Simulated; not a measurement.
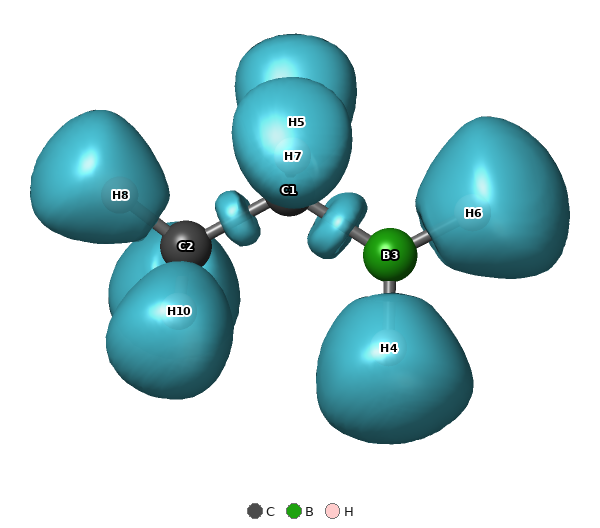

Figure. C$_{2}$H$_{7}$B. Isosurface of the ELF at 0.85 (cyan), seen across its widest extent. Core shells and regions of very low density are left out.

Geometry: r2SCAN-D4/def2-TZVP.

All numbers below come from an electronic-structure code, isolated molecule in a Gaussian basis; Kohn-Sham density functional theory, functional PBE0.

The calculation's input:

```
crystal:
  periodic: [false, false, false]
  atoms:
    - symbol: C
      position_ang: [-1.367936, -1.337155, -0.499550]
    - symbol: C
      position_ang: [-0.319600, -1.059510, -1.576247]
    - symbol: B
      position_ang: [-2.539663, -0.339752, -0.331216]
    - symbol: H
      position_ang: [-2.501851, 0.755426, -0.819037]
    - symbol: H
      position_ang: [-1.724248, -2.374297, -0.537924]
    - symbol: H
      position_ang: [-3.481146, -0.630219, 0.350565]
    - symbol: H
      position_ang: [-0.899797, -1.281161, 0.505062]
    - symbol: H
      position_ang: [0.524708, -1.751148, -1.518975]
    - symbol: H
      position_ang: [-0.753572, -1.153403, -2.574765]
    - symbol: H
      position_ang: [0.071742, -0.043191, -1.488629]
basis:
  gaussian:
    orbitals: def2-TZVPD
hamiltonian:
  xc: {name: PBE0}
output: {forces: true, orbitals: {seedname: orbitals}}
```

Command:

```sh
dft run input.yaml --threads 2 --pin off --max-ram 4350MiB --events-out events.jsonl --progress --plain --runs-dir runs
```

Q: Where are the electrons localised?

A: The ELF exceeds this value in one region between bonded B–C atoms (shared pairs), one region between bonded C–C atoms (shared pairs) and seven regions around hydrogen nuclei.

Values along some short contacts:
C–C (1.53 Å): the ELF peaks at about 0.95 between the atoms: localised, covalent bonding. C–B (1.55 Å): the ELF peaks at about 0.95 between the atoms: a covalent bond.

Cost: the run behind this (10 atoms in its input) took 2.7 s (wall time) on 2 threads of Arm Neoverse V1. The host was shared with other jobs. The program was a development build.
